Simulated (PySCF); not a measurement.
# C6H9NSi (SMILES NCC#CC1=CC[SiH2]1): what the fields show

```tsv
atom	x (Å)	y (Å)	z (Å)
N	-3.5208	-0.1234	-1.4619
C	-2.9273	0.9621	-0.6867
C	-1.5440	0.7335	-0.2940
C	-0.4093	0.4108	-0.0373
C	0.9152	0.1537	0.3232
C	1.6914	-0.9143	0.0608
C	3.0170	-0.6178	0.7053
Si	2.2770	1.0620	1.2963
H	-2.9825	-0.2776	-2.3089
H	-3.4960	-0.9848	-0.9252
H	-2.9878	1.8761	-1.2894
H	-3.5397	1.1058	0.2113
H	1.4488	-1.8104	-0.4914
H	3.2922	-1.3433	1.4713
H	3.8399	-0.5786	-0.0091
H	2.0800	1.2171	2.7362
H	2.8386	2.2671	0.6895
```

Geometry: GFN2-xTB.

Computed with PySCF, CAM-B3LYP/def2-SVPD, SCF density, gas phase.

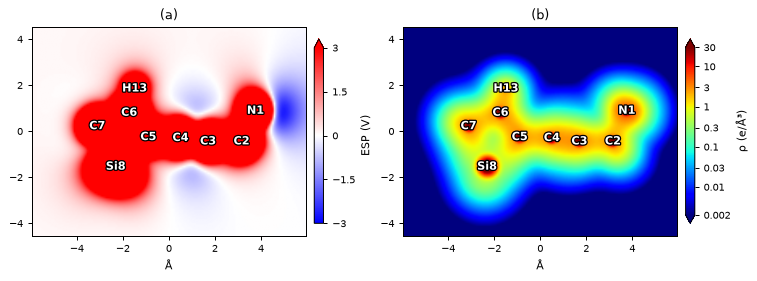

Figure 1. (a) molecular electrostatic potential; (b) electron density on the plane of atoms N1, C2 and C3.

Q: Interpret the plot.

A:
- The section cuts through N, C, Si and H sites.
- C–C (1.21 Å): ρ at the midpoint is about 2.7 e/Å³.
- C–N (1.46 Å): ρ at the midpoint is about 1.9 e/Å³.
- C–Si (1.90 Å): ρ is about 0.87 e/Å³ halfway.
- C–C (1.35 Å): the density is about 2.3 e/Å³ at the midpoint.
- C–C (1.40 Å): the density is about 2 e/Å³ at the midpoint.
- In this plane, outside the dense part of the molecule, the potential is most negative (−2.7 V) near N1.

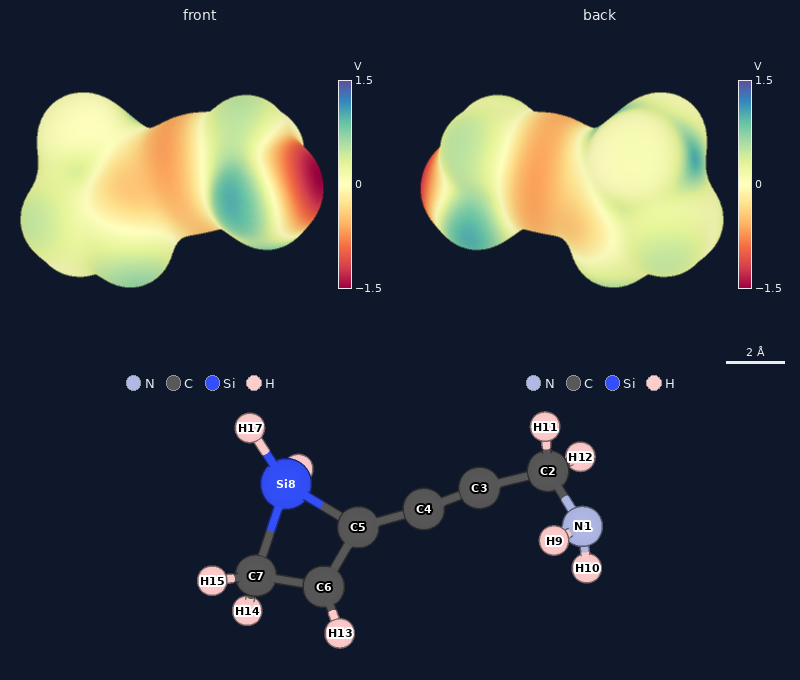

Figure 2. The electrostatic potential painted on the density surface at 0.001 e/bohr³, seen from the front and from behind; red is negative and blue positive. The bare structure is drawn below in the same view.

Q: Where is the surface potential most negative and most positive?

A: The most negative region (about −1.5 V) lies over N1, the most positive (about +1.0 V) over Si8, H9 and H10. N1 is a likely acceptor of a hydrogen bond.

Run time: the TDDFT CAM-B3LYP/def2-SVPD run behind this (17 atoms in its input) took 70 s on one thread of Arm Neoverse V2, with a peak memory of 1.1 GiB. The host was shared with other jobs.
